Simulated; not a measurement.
# Single-point calculation, with input and output: Ir2Pt

Ir2Pt (Fd-3m, 6 atoms in the cell), computed with DFT, PBE, plane waves, PAW, no spin polarisation.

The structure was made by swapping elements on the sites of another compound; it need not be a known phase. Figures and captions count atoms from 1; the log counts them from 0 in places.

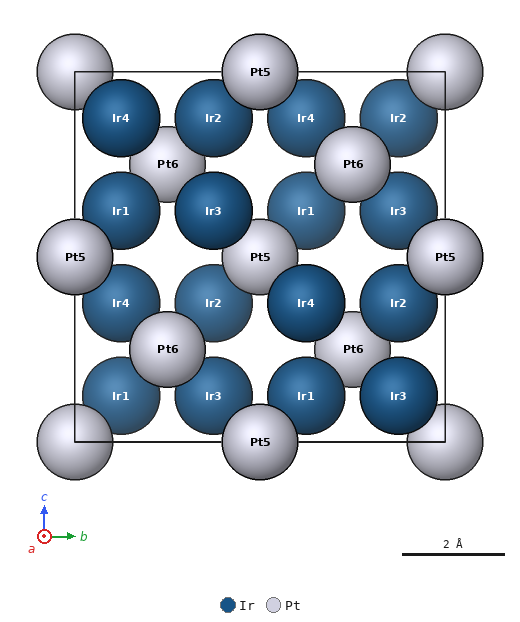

*The input geometry (spheres-only view of the cell 4 times as large as that of the calculation, set on its symmetry axes, along the a axis; atoms are numbered from 1 in the order of the input).*

## Input file
```yaml
crystal:
  lattice:
    - [0.0, 3.6386564576, 3.6386564576]
    - [3.6386564576, 0.0, 3.6386564576]
    - [3.6386564576, 3.6386564576, 0.0]
  atoms:
    - { symbol: Ir, position: [0.125, 0.125, 0.125] }
    - { symbol: Ir, position: [0.625, 0.125, 0.125] }
    - { symbol: Ir, position: [0.125, 0.125, 0.625] }
    - { symbol: Ir, position: [0.125, 0.625, 0.125] }
    - { symbol: Pt, position: [0.5, 0.5, 0.5] }
    - { symbol: Pt, position: [0.75, 0.75, 0.75] }
basis:
  ecutwfc: 420
kpoints:
  mp_grid: { grid: [10, 10, 10] }
hamiltonian:
  xc: pbe
scf:
  occupations: { method: gaussian, width: 0.1 }
  mixing: { algorithm: anderson, beta: 0.5, ndim: 8 }
output:
  forces: true
  eigenvalues: true
  stress: true
```

Hardware: 1 thread of Intel Xeon @ 2.90GHz (Ice Lake), 192 GiB of memory available, shared host.

Run as:
```bash
dft run input.yaml --threads 1 --pin off --max-ram 2560MiB --backend cpu --events-out ev --progress --plain --runs-dir out
```

## What the program printed
```
Engine: dft, x86_64-unknown-linux-gnu
Pseudopotentials: kind: paw
Pseudopotential: Ir, paw, valence charge 17, recommended cutoff 420 eV (normal), Ir.paw
Pseudopotential: Pt, paw, valence charge 18, recommended cutoff 420 eV (normal), Pt.paw
Functional definition: PBE
  parameter kappa = 0.804
  parameter beta = 0.06672455060314922
  exchange = pbe_x(kappa = kappa, mu = beta*pi^2/3)
  correlation = pbe_c(beta = beta)
Crystal: 6 atoms, lattice volume = 96.350 Å³
Basis set: ecut = 420 eV, 1893 PW (Γ), exchange–correlation on 72×72×72 points (8 copies of the dense FFT grid, shifted against one another)
Bands: 63, of which v1, the nominal top of the filled ones, is band 52 counted from 1 (51 counted from 0)
Symmetry: 48 space group operations
Space group: Fd-3m (ITA 227), of the structure as read, at distance tolerance 4.6e-5 Å
k-points: 47 of 1000
Non-local potential: Ir, projectors of the file, l = 0: 3, l = 1: 2, l = 2: 2, l = 3: 1
Non-local potential: Pt, projectors of the file, l = 0: 3, l = 1: 2, l = 2: 2, l = 3: 1
PAW form: soft (Blöchl's): semilocal exchange-correlation on the pseudo side does not see the compensation charge
PAW one-centre angular grid: Ir, 590 points (default); XC on 64 Gauss nodes
PAW one-centre angular grid: Pt, 590 points (default); XC on 64 Gauss nodes
Initial density: superposition of atomic densities (neutral atoms: chi_scale 0, normalization atom), corrected by the library's trained network
Initial wavefunctions: pseudopotential atomic-orbital guess
Functional: x = pbe(κ = 0.804, μ = 0.2195149727645171), c = pbe(β = 0.06672455060314922)
SCF iter   1: F=—  HF=-72783.459672 eV  |F-HF|=—  |Δ(HF+E_count)|=         —  Δρ=1.22e-2  dr2=7.43e-2  ethr=1.77e-3  ⟨swp⟩=5.3  Hψ=9824  notcnv=0  defer=41
preconditioner: auto → Kerker (q_TF=auto, 2.763 Å⁻¹)  [metal: Δε(μ)=0.011 eV  Ē_g=6.914 eV  σ=0.100 eV  W_gap=0.06  n_scr=26 (ndim 8)  ℏωp=28.3 eV  f_vac=0.000  D(μ)=10.97/eV (n_scr^D=168)]
SCF iter   2: F=—  HF=-72783.449353 eV  |F-HF|=—  |Δ(HF+E_count)|=   1.03e-2  Δρ=4.95e-3  dr2=9.28e-3  ethr=7.15e-5  ⟨swp⟩=1.5  Hψ=3618  notcnv=0  defer=41  κ⁻¹=1.0e0(r=1)
SCF iter   3: F=—  HF=-72783.448356 eV  |F-HF|=—  |Δ(HF+E_count)|=   9.97e-4  Δρ=2.09e-3  dr2=3.22e-3  ethr=8.92e-6  ⟨swp⟩=2.4  Hψ=4085  notcnv=0  defer=41  κ⁻¹=2.0e-1(r=2)
SCF iter   4: F=—  HF=-72783.448285 eV  |F-HF|=—  |Δ(HF+E_count)|=   7.12e-5  Δρ=7.57e-4  dr2=3.17e-4  ethr=3.10e-6  ⟨swp⟩=1.0  Hψ=2823  notcnv=0  defer=41  κ⁻¹=1.1e-3(r=3)
SCF iter   5: F=—  HF=-72783.448315 eV  |F-HF|=—  |Δ(HF+E_count)|=   2.99e-5  Δρ=1.81e-4  dr2=1.62e-5  ethr=3.05e-7  ⟨swp⟩=2.2  Hψ=5011  notcnv=0  defer=41  κ⁻¹=1.0e-5(r=4)
SCF iter   6: F=—  HF=-72783.448322 eV  |F-HF|=—  |Δ(HF+E_count)|=   6.97e-6  Δρ=6.11e-5  dr2=3.18e-6  ethr=1.55e-8  ⟨swp⟩=1.3  Hψ=2874  notcnv=0  defer=41  κ⁻¹=3.5e-6(r=5)
SCF iter   7: F=-72783.448322 eV  HF=-72783.448322 eV  |F-HF|=4.99e-8  |Δ(HF+E_count)|=   7.66e-8  Δρ=1.30e-5  dr2=5.91e-8  ethr=9.62e-11  ⟨swp⟩=7.4  Hψ=11955  notcnv=0
SCF 1 converged in 7 iterations: F = -72783.448322 eV  dr2 = 5.91e-8
  greatest PAW one-centre occupation: 1.000 electrons in one spin orbital (limit 2), on the Pt atom at site 5 (counted from 0), in its partial waves of l = 0
SCF converged after 7 iterations
Stability not checked: this state was not tested for a lower state beside it, because the mixer in use, unlike msr1, does not test its closes by its own steps (another_mixer; see scf.mixing.algorithm and scf.lower_state_search)
Free energy (F): -72783.448322 eV
Harris-Foulkes:  -72783.448322 eV  (|F-HF|=4.99e-8)
Internal energy: -72783.385910 eV  (E = F + TS)
E sigma→0 (E₀):  -72783.417116 eV
Entropy (-TS):   -0.062412 eV (-10.402 meV/atom)
Fermi energy:    21.770453 eV
--- Per-component energies (eV) ---
  E_band       = -864.047377
  E_kinetic    = 3763.101135
  E_local      = -8209.719889  (includes V_loc(G=0)·N_el)
  E_nonlocal   = 695.825318
  E_hartree    = 3095.482697
  E_xc         = -1590.085527
  E_vxc        = -1798.715239  (∫ρ·V_xc dr)
  E_paw        = -55803.005593  (= ΣΔE_a)
  E_vpaw       = -1505.501149  (= ΣTr[D̂ρ^β])
  E_aug_tail   = 0.000663  (compensation charges beyond the density's cutoff)
  E_ewald      = -14734.984714
  E_smearing   = -0.062412  (= −TS)
  E_closure    = 0.000000  (closes the sum)
  Σ components = -72783.448322   (vs F -72783.448322, Δ=0.00e0)
--- Forces (eV/Å), atoms counted from 1 ---
  atom   1  Ir     0.00000000     0.00000000     0.00000000
  atom   2  Ir     0.00000000    -0.00000000     0.00000000
  atom   3  Ir     0.00000000    -0.00000000    -0.00000000
  atom   4  Ir     0.00000000    -0.00000000    -0.00000000
  atom   5  Pt     0.00000000    -0.00000000    -0.00000000
  atom   6  Pt     0.00000000    -0.00000000     0.00000000
  max |Σ_I F_I| component: 2.31e-18 eV/Å
--- Stress (GPa, compression-positive) ---
       -0.000587       0.000000       0.000000
        0.000000      -0.000587       0.000000
       -0.000000      -0.000000      -0.000587
  P = ⅓ Tr σ = -0.0006 GPa (-0.006 kbar)
--- Band table (eV; the first three rows and the last of 47) ---
  k-point 0: bands = ["-76.2763", "-76.2733", "-70.5917", "-70.4993", "-70.4993", "-70.4993", "-30.5065", "-30.5065", "-30.5065", "-30.4778", "-30.4778", "-30.4778", "-28.5068", "-27.7545", "-27.7545", "-27.7545", "-27.4259", "-27.4259", "-27.1416", "-27.1416", "-27.1416", "-27.0360", "-27.0360", "-27.0360", "11.6113", "13.8008", "15.0971", "15.0971", "15.0971", "16.7264", "16.7264", "16.7771", "16.7771", "16.7771", "18.1046", "18.1046", "18.9346", "18.9346", "18.9346", "19.1185", "19.1185", "19.1185", "19.5553", "19.5553", "21.2298", "21.2298", "21.2298", "21.7330", "21.7330", "21.7330", "22.3478", "22.3692", "22.3692", "24.3842", "24.3842", "24.3842", "25.1902", "25.1902", "25.1902", "25.8908", "26.6514", "29.8656", "29.8656"]
  k-point 1: bands = ["-76.2762", "-76.2734", "-70.5900", "-70.5010", "-70.4993", "-70.4993", "-30.5069", "-30.5069", "-30.5065", "-30.4776", "-30.4774", "-30.4774", "-28.4895", "-27.7553", "-27.7477", "-27.7477", "-27.4219", "-27.4219", "-27.1608", "-27.1447", "-27.1447", "-27.0445", "-27.0445", "-27.0360", "11.7275", "13.8891", "15.1356", "15.1602", "15.1602", "16.6547", "16.7654", "16.7654", "16.8040", "16.8040", "18.1445", "18.1445", "18.8403", "18.8847", "18.8847", "19.1161", "19.1161", "19.1299", "19.5439", "19.5439", "21.2174", "21.2304", "21.2304", "21.3181", "21.7555", "21.7555", "22.2292", "22.2292", "22.6339", "23.9000", "23.9000", "24.3841", "24.4997", "25.5463", "25.5463", "25.8019", "27.0697", "29.1766", "29.1766"]
  k-point 2: bands = ["-76.2761", "-76.2735", "-70.5853", "-70.5057", "-70.4993", "-70.4993", "-30.5079", "-30.5079", "-30.5064", "-30.4774", "-30.4764", "-30.4764", "-28.4416", "-27.7577", "-27.7294", "-27.7294", "-27.4091", "-27.4091", "-27.2135", "-27.1569", "-27.1569", "-27.0653", "-27.0653", "-27.0360", "12.0588", "14.1328", "15.2523", "15.3313", "15.3313", "16.3719", "16.8310", "16.8310", "16.9411", "16.9411", "18.2068", "18.2068", "18.5316", "18.7873", "18.7873", "19.1253", "19.1253", "19.1823", "19.4865", "19.4865", "20.5113", "21.1854", "21.2665", "21.2665", "21.7543", "21.7543", "21.9100", "21.9100", "22.7215", "23.1363", "23.1363", "23.7054", "24.3838", "25.7207", "25.8169", "25.8169", "27.6019", "28.6957", "28.6957"]
  k-point 46: bands = ["-76.2748", "-76.2748", "-70.5456", "-70.5456", "-70.4993", "-70.4993", "-30.5123", "-30.5123", "-30.4921", "-30.4921", "-30.4713", "-30.4713", "-28.0483", "-28.0483", "-27.5877", "-27.5877", "-27.3803", "-27.3803", "-27.2974", "-27.2974", "-27.1790", "-27.1790", "-27.1137", "-27.1137", "14.7777", "14.7777", "15.8021", "15.8021", "16.5555", "16.5555", "16.8270", "16.8270", "17.1767", "17.1767", "17.4931", "17.4931", "18.1209", "18.1209", "18.5672", "18.5672", "18.6550", "18.6550", "19.9021", "19.9021", "20.1473", "20.1473", "20.3028", "20.3028", "21.0827", "21.0827", "21.5209", "21.5209", "21.9157", "21.9157", "22.1695", "22.1695", "23.0574", "23.0574", "27.1982", "27.1982", "28.4742", "28.4742", "32.7420"]
```

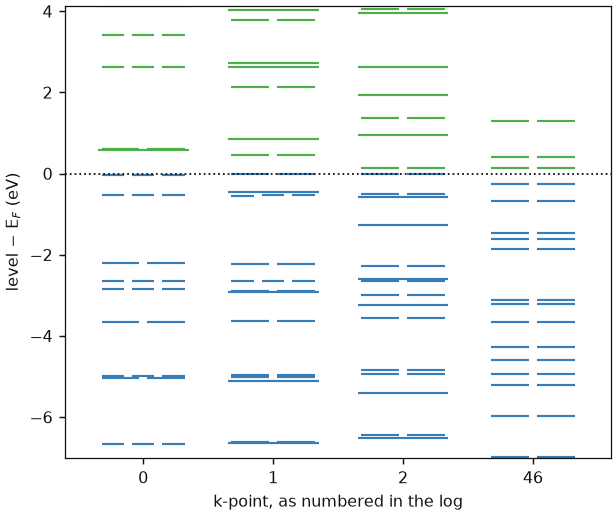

*Kohn–Sham levels near the Fermi level (dotted) at the few k-points that the log prints; levels within 0.02 eV of each other stand side by side.*

The system is metallic on the full mesh.

## Results in brief

```csv
quantity,value
outcome,converged
space group (tolerance 0.01 Å),Fd-3m (227)
electrons treated,104
free energy,−72783.4483 eV
Fermi energy,21.770 eV
gap on the k-point mesh,none (metallic)
pressure,0.00 GPa
largest force (length of the vector),under 0.001 eV/Å
wall time,12 s
peak memory,0.55 GiB
```

## Notes

Settings chosen away from the usual ones: scf.mixing.algorithm set to anderson; scf.mixing.beta set to 0.5; scf.mixing.ndim set to 8. Spin–orbit coupling is left out, which matters for Ir and Pt.
